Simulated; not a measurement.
Geometry relaxation of GeSiS (part 1 of 3)

- system: GeSiS (slab, 3 atoms in the cell)
- method: DFT PBE+D3(BJ), scalar-relativistic, plane waves, PAW, PAW set soft_1, spin-polarised

The input holds or restrains some coordinates. Forces given for the steps count only the free coordinates. Figures and captions count atoms from 1; the log counts them from 0 in places.

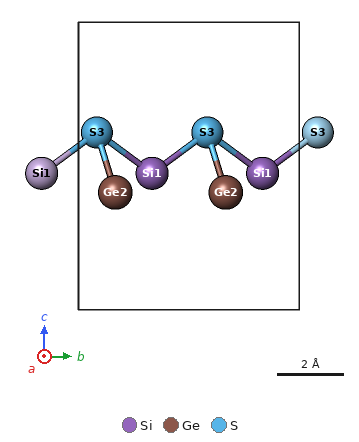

*The input geometry (ball-and-stick view of the 1 × 2 repeat of the cell, with the vacuum cut short, along the a axis; neighbours outside the cell are drawn fainter; atoms are numbered from 1 in the order of the input). An atom can appear more than once, as a periodic image.*

**Summary**

- outcome: converged under the restraints of the input
- electrons treated: 24
- free energy: −5832.3720 eV
- work function, top face: 5.75 eV
- work function, bottom face: 4.28 eV
- Fermi energy: −1.625 eV
- gap on the k-point mesh: none (metallic)
- net moment of the cell: 0.00 μB
- integrated absolute moment: 0.00 μB
- final volume: 214.17 Å³
- work function (upper face): 5.75 eV
- largest force (length of the vector) at the end, held atoms and coordinates included: 1.154 eV/Å
- hardware: 1 thread of AMD EPYC (Zen 5), 32 GiB of memory available, shared host
- wall time: 43 s
- peak memory: 0.56 GiB

**Notes**

The program warns: some starting moments were not kept.

**The input**
```yaml
crystal:
  lattice:
    - [3.9206519405, 0.0, 0.0]
    - [-1.9603259702, 3.3953841799, 0.0]
    - [0.0, 0.0, 16.0880085019]
  atoms:
    - { symbol: Si, position: [0.3333333333, 0.6666666667, 0.2851818795] }
    - { symbol: Ge, position: [0.6666666667, 0.3333333333, 0.2486323897] }
    - { symbol: S, position: [0.3333333333, 1.1666666667, 0.3632272011], spin: 2.0 }
basis:
  ecutwfc: 420
kpoints:
  mp_grid: { grid: [9, 9, 1] }
hamiltonian:
  xc: pbe
  pseudopotentials: { kind: paw, paw: { folder: soft_1 } }
  dispersion: d3bj
scf:
  occupations: { method: gaussian, width: 0.1 }
output:
  forces: true
  eigenvalues: true
  populations: true
magnetization:
  spin_polarized: true
relax:
  adjacent_minimum: "off"
  f_tol: 0.025
  max_steps: 16
  constraints: [{ sites: [0, 1] }, { sites: [2], fix: xy }]
efield:
  axis: 3
  dipole_correction: true
  ramp_width: 0.04
```

Run as:
```bash
dft run input.yaml --threads 1 --pin off --max-ram 3072MiB --backend cpu --events-out ev --progress --plain --runs-dir out
```

**The program's output**
```
Engine: dft, x86_64-unknown-linux-gnu
Pseudopotentials: kind: paw
Pseudopotential: Si, paw, valence charge 4, recommended cutoff 420 eV (normal), [file]
Pseudopotential: Ge, paw, valence charge 14, recommended cutoff 420 eV (normal), [file]
Pseudopotential: S, paw, valence charge 6, recommended cutoff 420 eV (normal), [file]
Functional definition: PBE
  parameter kappa = 0.804
  parameter beta = 0.06672455060314922
  exchange = pbe_x(kappa = kappa, mu = beta*pi^2/3)
  correlation = pbe_c(beta = beta)
Crystal: 3 atoms, lattice volume = 214.165 Å³
Basis set: ecut = 420 eV, 4229 PW (Γ), exchange–correlation on 54×54×216 points (8 copies of the dense FFT grid, shifted against one another)
Bands: 17, of which v1, the nominal top of the filled ones, is band 12 counted from 1 (11 counted from 0)
Symmetry: 2 space group operations
k-points: 25 of 81 (time reversal used)
Non-local potential: Si, projectors of the file, l = 0: 2, l = 1: 2, l = 2: 1
Non-local potential: Ge, projectors of the file, l = 0: 2, l = 1: 2, l = 2: 3, l = 3: 1
Non-local potential: S, projectors of the file, l = 0: 2, l = 1: 2, l = 2: 1
PAW form: soft (Blöchl's): semilocal exchange-correlation on the pseudo side does not see the compensation charge
PAW one-centre angular grid: Si, 110 points (default); XC on 64 Gauss nodes
PAW one-centre angular grid: Ge, 590 points (default); XC on 64 Gauss nodes
PAW one-centre angular grid: S, 110 points (default); XC on 64 Gauss nodes
Initial density: superposition of atomic densities (neutral atoms: chi_scale 0, normalization atom)
Starting moments: Σ|m| = 2 μB on 1 of 3 sites
Initial wavefunctions: pseudopotential atomic-orbital guess
Functional: x = pbe(κ = 0.804, μ = 0.2195149727645171), c = pbe(β = 0.06672455060314922)
SCF iter   1: F=—  HF=-5831.581665 eV  |F-HF|=—  |Δ(HF+E_count)|=         —  Δρ=2.11e-2 (↑1.62e-2 ↓2.11e-2)  dr2=9.94e-1  dr2_m=5.21e-1  M=0.318 μB ∫|m|=0.469 μB  β_m=0.30  ethr=3.10e-3  p=0.000 e·Å  D=2.31e-7 V/Å  ΔV_dip=-0.00 eV  dr2_dipole=1.78e-3  V_vac-E_F(+/−)=6.37/6.37 eV  ⟨swp⟩=9.9  Hψ=6743  notcnv=0
efield: sawtooth ramp at fractional position 0.7859 (placed from the atoms, in the widest stretch of the axis that holds none; the zero of the levels goes with the place), width 0.0400; the density the first Hamiltonian is built on has a dipole p = 0.000 e·Å; the dipole correction subtracts the counter field D = 2.31e-7 V/Å, which shifts the + side's vacuum level by -0.00 eV against the − side's; the planar-averaged density in the ramp window peaks in size at 1.3e-6 e/Å³
preconditioner: auto → LDOS  [metal: Δε(μ)=0.031 eV  Ē_g=9.906 eV  σ=0.100 eV  W_gap=0.17  n_scr=26 (ndim 8)  ℏωp=9.4 eV  f_vac=0.637  D(μ)=1.67/eV (n_scr^D=6)]
spin=Collinear: LDOS preconditioning applied to the charge; magnetization (m = ρ↑ − ρ↓) channel mixes plain (no charge-response kernel on spin).
SCF iter   2: F=—  HF=-5831.718129 eV  |F-HF|=—  |Δ(HF+E_count)|=   1.36e-1  Δρ=1.59e-2 (↑1.19e-2 ↓1.59e-2)  dr2=4.59e-1  dr2_m=3.03e-1  M=0.216 μB ∫|m|=0.353 μB  β_m=0.30  ethr=3.10e-3  p=-0.014 e·Å  D=-1.15e-2 V/Å  ΔV_dip=0.19 eV  dr2_dipole=2.95e-3  V_vac-E_F(+/−)=6.09/5.91 eV  ⟨swp⟩=2.0  Hψ=1443  notcnv=0  defer=38  κ⁻¹=1.0e0(r=1)
SCF iter   3: F=—  HF=-5831.785144 eV  |F-HF|=—  |Δ(HF+E_count)|=   6.70e-2  Δρ=1.02e-2 (↑9.01e-3 ↓1.02e-2)  dr2=4.95e-2  dr2_m=1.72e-1  M=0.161 μB ∫|m|=0.278 μB  β_m=0.30  ethr=1.91e-3  p=-0.042 e·Å  D=-3.57e-2 V/Å  ΔV_dip=0.57 eV  dr2_dipole=1.56e-3  V_vac-E_F(+/−)=5.55/4.97 eV  ⟨swp⟩=3.3  Hψ=1464  notcnv=0  defer=38  κ⁻¹=1.1e-2(r=2)
SCF iter   4: F=—  HF=-5831.877536 eV  |F-HF|=—  |Δ(HF+E_count)|=   9.24e-2  Δρ=7.55e-3 (↑6.72e-3 ↓7.55e-3)  dr2=1.29e-2  dr2_m=9.83e-2  M=0.123 μB ∫|m|=0.221 μB  β_m=0.30  ethr=2.06e-4  p=-0.049 e·Å  D=-4.13e-2 V/Å  ΔV_dip=0.67 eV  dr2_dipole=3.29e-4  V_vac-E_F(+/−)=5.55/4.89 eV  ⟨swp⟩=2.7  Hψ=1628  notcnv=0  defer=38  κ⁻¹=4.8e-3(r=3)
SCF iter   5: F=—  HF=-5831.927861 eV  |F-HF|=—  |Δ(HF+E_count)|=   5.03e-2  Δρ=5.50e-3 (↑5.24e-3 ↓5.50e-3)  dr2=2.55e-3  dr2_m=5.61e-2  M=0.097 μB ∫|m|=0.179 μB  β_m=0.30  ethr=5.38e-5  p=-0.054 e·Å  D=-4.58e-2 V/Å  ΔV_dip=0.74 eV  dr2_dipole=6.15e-5  V_vac-E_F(+/−)=5.47/4.74 eV  ⟨swp⟩=2.1  Hψ=1103  notcnv=0  defer=37  κ⁻¹=4.2e-4(r=4)
SCF iter   6: F=—  HF=-5831.957241 eV  |F-HF|=—  |Δ(HF+E_count)|=   2.94e-2  Δρ=4.08e-3 (↑4.04e-3 ↓4.08e-3)  dr2=2.30e-4  dr2_m=3.23e-2  M=0.078 μB ∫|m|=0.145 μB  β_m=0.30  ethr=1.06e-5  p=-0.055 e·Å  D=-4.64e-2 V/Å  ΔV_dip=0.75 eV  dr2_dipole=6.96e-6  V_vac-E_F(+/−)=5.44/4.70 eV  ⟨swp⟩=2.8  Hψ=1649  notcnv=0  defer=36  κ⁻¹=6.7e-5(r=5)
SCF iter   7: F=—  HF=-5831.973828 eV  |F-HF|=—  |Δ(HF+E_count)|=   1.66e-2  Δρ=3.12e-3 (↑3.07e-3 ↓3.12e-3)  dr2=1.15e-4  dr2_m=1.88e-2  M=0.060 μB ∫|m|=0.117 μB  β_m=0.36  ethr=9.60e-7  p=-0.055 e·Å  D=-4.65e-2 V/Å  ΔV_dip=0.75 eV  dr2_dipole=5.88e-6  V_vac-E_F(+/−)=5.45/4.70 eV  ⟨swp⟩=3.6  Hψ=1784  notcnv=0  defer=36
Mixer restart at iter 7: flushing history
spin-set hold released at iteration 7 (site moments contracting): the magnetisation degrees of freedom join the quasi-Newton model from the next iteration; the mixer history was flushed
SCF iter   8: F=—  HF=-5831.985195 eV  |F-HF|=—  |Δ(HF+E_count)|=   1.14e-2  Δρ=2.24e-3 (↑2.20e-3 ↓2.24e-3)  dr2=8.36e-5  dr2_m=9.65e-3  M=0.044 μB ∫|m|=0.089 μB  β_m=0.65  ethr=4.78e-7  p=-0.055 e·Å  D=-4.66e-2 V/Å  ΔV_dip=0.75 eV  dr2_dipole=7.55e-6  V_vac-E_F(+/−)=5.45/4.70 eV  ⟨swp⟩=3.1  Hψ=1435  notcnv=0  defer=37
density mixer auto → msr1: a metal under ldos (density of states about μ 0.78 of a free-electron gas's, 26 screened modes)
SCF iter   9: F=—  HF=-5831.997238 eV  |F-HF|=—  |Δ(HF+E_count)|=   1.20e-2  Δρ=1.42e-4 (↑1.40e-4 ↓1.42e-4)  dr2=7.96e-6  dr2_m=3.77e-5  M=0.002 μB ∫|m|=0.012 μB  β_m=0.82  ethr=6.51e-8  p=-0.056 e·Å  D=-4.74e-2 V/Å  ΔV_dip=0.76 eV  dr2_dipole=8.40e-7  V_vac-E_F(+/−)=5.45/4.69 eV  ⟨swp⟩=12.4  Hψ=6827  notcnv=0
SCF iter  10: F=—  HF=-5831.997345 eV  |F-HF|=—  |Δ(HF+E_count)|=   1.07e-4  Δρ=5.42e-5 (↑5.42e-5 ↓4.94e-5)  dr2=5.99e-6  dr2_m=4.77e-6  M=0.001 μB ∫|m|=0.005 μB  β_m=0.89  ethr=3.32e-8  p=-0.056 e·Å  D=-4.70e-2 V/Å  ΔV_dip=0.76 eV  dr2_dipole=8.71e-7  V_vac-E_F(+/−)=5.45/4.69 eV  ⟨swp⟩=9.5  Hψ=4669  notcnv=0
SCF iter  11: F=—  HF=-5831.997360 eV  |F-HF|=—  |Δ(HF+E_count)|=   1.49e-5  Δρ=1.94e-5 (↑1.79e-5 ↓1.94e-5)  dr2=1.20e-6  dr2_m=5.31e-7  M=0.000 μB ∫|m|=0.002 μB  β_m=0.83  ethr=2.50e-8  p=-0.056 e·Å  D=-4.73e-2 V/Å  ΔV_dip=0.76 eV  dr2_dipole=5.74e-8  V_vac-E_F(+/−)=5.45/4.69 eV  ⟨swp⟩=8.2  Hψ=4280  notcnv=0
SCF iter  12: F=—  HF=-5831.997362 eV  |F-HF|=—  |Δ(HF+E_count)|=   1.42e-6  Δρ=7.94e-6 (↑7.94e-6 ↓7.57e-6)  dr2=1.16e-7  dr2_m=9.94e-8  M=-0.000 μB ∫|m|=0.001 μB  β_m=0.81  ethr=4.99e-9  p=-0.056 e·Å  D=-4.72e-2 V/Å  ΔV_dip=0.76 eV  dr2_dipole=4.31e-11  V_vac-E_F(+/−)=5.45/4.69 eV  ⟨swp⟩=6.8  Hψ=3750  notcnv=0
SCF iter  13: F=—  HF=-5831.997362 eV  |F-HF|=—  |Δ(HF+E_count)|=   2.44e-7  Δρ=3.81e-6 (↑3.79e-6 ↓3.81e-6)  dr2=1.43e-8  dr2_m=2.65e-8  M=-0.000 μB ∫|m|=0.000 μB  β_m=0.87  ethr=4.84e-10  p=-0.056 e·Å  D=-4.72e-2 V/Å  ΔV_dip=0.76 eV  dr2_dipole=1.72e-9  V_vac-E_F(+/−)=5.45/4.69 eV  ⟨swp⟩=4.7  Hψ=3109  notcnv=0
SCF iter  14: F=—  HF=-5831.997362 eV  |F-HF|=—  |Δ(HF+E_count)|=   9.75e-8  Δρ=1.43e-6 (↑1.43e-6 ↓1.43e-6)  dr2=1.93e-9  dr2_m=3.76e-9  M=-0.000 μB ∫|m|=0.000 μB  β_m=0.93  ethr=5.97e-11  p=-0.056 e·Å  D=-4.72e-2 V/Å  ΔV_dip=0.76 eV  dr2_dipole=2.41e-10  V_vac-E_F(+/−)=5.45/4.69 eV  ⟨swp⟩=4.3  Hψ=2690  notcnv=0
SCF iter  15: F=-5831.997362 eV  HF=-5831.997362 eV  |F-HF|=6.28e-11  |Δ(HF+E_count)|=   1.63e-8  Δρ=5.18e-7 (↑5.18e-7 ↓4.20e-7)  dr2=8.64e-10  dr2_m=3.21e-10  M=-0.000 μB ∫|m|=0.000 μB  ethr=8.02e-12  p=-0.056 e·Å  D=-4.72e-2 V/Å  ΔV_dip=0.76 eV  dr2_dipole=3.58e-11  V_vac-E_F(+/−)=5.45/4.69 eV  ⟨swp⟩=3.1  Hψ=2253  notcnv=0
WARN: the starting moments were not kept: the SCF closed with an absolute magnetisation of 5.3e-5 μB, where they sum to 2 μB in size (1 site). That is at most 0.1 of that sum. Measured as dr2_m measures the in/out step, that magnetisation stands 3.7e-10 eV from none, at or under the dr2_threshold of 1.6e-5 eV: it is no larger than a step whose dr2_m would equal this threshold. The system may hold no moment; this SCF shows only that its start led to no more than that. To try another start: raise the starting moments (crystal.atoms[].spin, magnetization.per_species, magnetization.initial_magnetization, or on a non-collinear deck that types none of these the spinor_matrix: blocks that start its atoms; where the total moment is fixed, keep their sum and leave initial_magnetization as it is; typed ones take the place of any that the run laid by itself, positive ones on a crystal's lanthanoids without a Hubbard term where scf.initial_density.shell_occupations: [] is typed) or, if the notice of its spin-set hold's release reads "site moments contracting" or "site moments show no strong build", lengthen the hold (scf.mixing.spin_hold: { on: { confirm: 4 } }). Each may lead to a state that holds a moment. A second SCF, from the converged charge density, with the starting moments and any scf.initial_density.shell_occupations laid on it anew, would have followed, and was not run: the deck does not ask for one (magnetization.retry_lost_moments is false, the default). To let it run, set magnetization.retry_lost_moments: true and run the deck again, where that key's refused combinations let it; where memory then withholds it, that run's warning says so.
SCF 1 converged in 15 iterations: F = -5831.997362 eV  dr2 = 8.64e-10
  greatest PAW one-centre occupation: 0.998 electrons in one spin orbital (limit 2), on the Ge atom at site 1 (counted from 0), in its partial waves of l = 2
relax step   1: F+E_penalty+E_count = -5831.99736214 eV  Δ(F+E_penalty+E_count) = +0.000e0 eV  max|allowed force component| = 3.039e0 eV/Å  Δτ_max = 0.0000 Å  (15 SCF iters, dr2 threshold 1.56e-5 eV, accepted)
Initial density: handed on by an earlier stage of this run
Starting moments: Σ|m| = 2 μB on 1 of 3 sites; this step starts from the density that it was given
Initial wavefunctions: those handed on with the density
iter 1 solved again at ethr=3.99e-4 eV; its pass at ethr=3.10e-3 eV (dr2=9.57e-2 eV) is discarded
```
